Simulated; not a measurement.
The Ga⁺ ion in the configuration [Ne] 3s2 3p4 3d10 4s2 4d2 (high spin). Level of theory: scalar-relativistic Kohn-Sham, PW91, spin-polarised, spherical densities, point nucleus. Computed with the in-house radial solver.

```
Z 31
configuration [Ne] 3s2 3p4 3d10 4s2 4d2 4p0 5s0 4f0 5d0
relativity scalar-relativistic
functional pw91,pw91
spin polarised
nucleus point
c 137.035999084
```

The run was one of a batch (task.json lists them), launched with:
```bash
python run_ks.py task.json out
```

Wanted: the reduced density gradient s and the kinetic indicator α = (τ − τW)/τunif, the ingredients of GGAs and meta-GGAs.

s starts near 0.54 at the inner end, has maxima between the shells at r = 0.049 bohr (0.78), 0.27 bohr (0.66) and 1.3 bohr (1.01), and grows in the tail, to 3.4 at 6.4 bohr. α peaks at r = 0.074 bohr (1.6), 0.31 bohr (1.7) and 1.5 bohr (2.1), where shells overlap, and is small where one s orbital dominates. In the tail α rises again, to 5.2 at the end, as it does where the highest occupied level has l > 0.

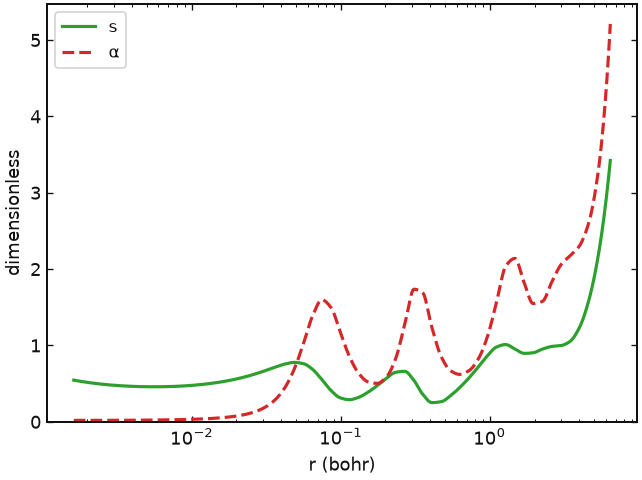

Cost: the run behind this took 0.28 s of wall time on one thread of Arm Neoverse N1. The host was shared with other jobs.
